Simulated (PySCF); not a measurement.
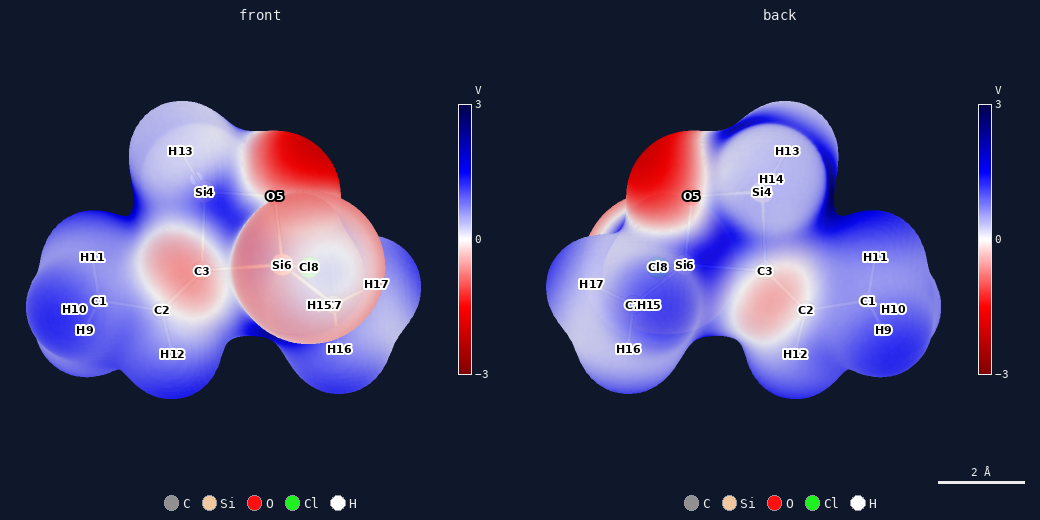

Figure 1: C$_{4}$H$_{9}$ClOSi$_{2}$. The electrostatic potential painted on the density surface at 0.004 e/bohr³, seen from the front and from behind; the colour scale runs from red (negative) to blue (positive).

Geometry: GFN2-xTB.

These are results of PBE0/pcSseg-1, SCF density, gas phase, non-relativistic (PySCF 2.14.0), not measurements.

Input

```
{"job": {"kind": "nmr", "xc": "PBE0", "basis": "pcSseg-1"}, "charge": 0, "multiplicity": 1}
C      2.729757    -0.513216    -0.573609
C      1.262201    -0.746560    -0.704934
C      0.333103     0.096371    -0.279602
Si     0.299683     1.794863     0.573287
O     -1.361078     1.669591     0.486492
Si    -1.563296     0.195985    -0.260861
C     -2.580549    -0.987465     0.803069
Cl    -2.437455     0.485393    -2.049293
H      3.190019    -1.323342    -0.008066
H      3.195070    -0.494723    -1.559061
H      2.921808     0.431428    -0.070317
H      0.985996    -1.678948    -1.187405
H      0.719441     2.942313    -0.215305
H      0.677070     1.823292     1.978500
H     -2.090876    -1.184967     1.750399
H     -2.729206    -1.933691     0.294401
H     -3.558684    -0.564295     1.012394
```

Command:

```sh
OMP_NUM_THREADS=1 python probes_run.py task.json out
```

### Where is the surface potential most negative and most positive?

The most negative region (about −1.9 V) lies over O5, the most positive (about +2.6 V) over Si4. O5 is a likely acceptor of a hydrogen bond.

### How polar is the molecule by this calculation?

Its dipole moment is 3.27 D.

Run time: the PBE0/pcSseg-1 NMR shielding run behind this (17 atoms in its input) took 59 s on one thread of Intel Xeon, with a peak memory of 0.91 GiB. The host was shared, so the time is rough.
